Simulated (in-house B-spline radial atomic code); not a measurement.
# Np¹²⁺: excited configurations

Wanted: excitation energies of Np¹²⁺ as differences of total energies (ΔSCF).

The numbers are computed with in-house B-spline radial atomic code version 1 (non-relativistic Hartree-Fock, average of configuration, point nucleus, basis-set limit), except any that are marked as measured or tabulated.

### Step 1. What is computed

- element: neptunium (Z = 93)
- charge: +12
- electrons: 81
- configuration: [Xe] 4f14 5d10 6s2 6p1
- Hamiltonian: non-relativistic
- nucleus: point

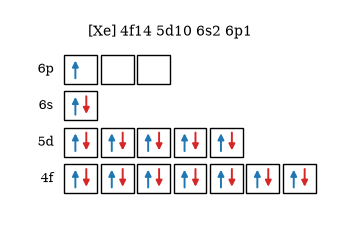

Occupation of the outer shells (arrows by Hund's rule).

The boxes draw the filling by Hund's rule, which heavy ions in jj coupling don't follow; these runs average over all states of the configuration.

Input settings:

```ini
Z = 93
electrons = 81.0
configuration = [Xe] 4f14 5d10 6s2 6p1
hamiltonian = nr
method = hf
spin_polarised = False
```

This reference run was done before. Its total energy is -26296.002767 hartree, and its levels are (the highest eight at most):

```csv
orbital,occupation,energy (eV),<r> (bohr)
4p,6,-1277.71,0.3580
4d,10,-1020.93,0.3538
4f,14,-663.83,0.3403
5s,2,-468.43,0.7324
5p,6,-410.42,0.7613
5d,10,-306.88,0.8281
6s,2,-196.41,1.423
6p,1,-178.57,1.502
```

### Step 2. [Kr] 4d9 4f14 5s2 5p6 5d10 5g1 6s2 7f1

Input settings:

```ini
Z = 93
electrons = 81.0
configuration = [Kr] 4d9 4f14 5s2 5p6 5d10 5g1 6s2 7f1
hamiltonian = nr
method = hf
spin_polarised = False
```

Q: How far above the reference does each configuration lie (order and size, in eV)?

The runs gave:

| net move | configuration | energy above the reference (eV) | largest <r> (bohr) |
| --- | --- | --- | --- |
| 4d, 6p → 5g, 7f | [Kr] 4d9 4f14 5s2 5p6 5d10 5g1 6s2 7f1 | 1018.76 | 3.29 |

What this shows: The promotion costs 1018.76 eV. Koopmans' estimate of the ionisation threshold is 178.57 eV; 1 configuration exceeds it by over 2 % and could autoionise. These are averages over configurations, without correlation, not spectroscopic levels.

Of two timed runs behind this, the shorter took 0.17 s of wall time and the longer 0.21 s, on one thread (processor not recorded).
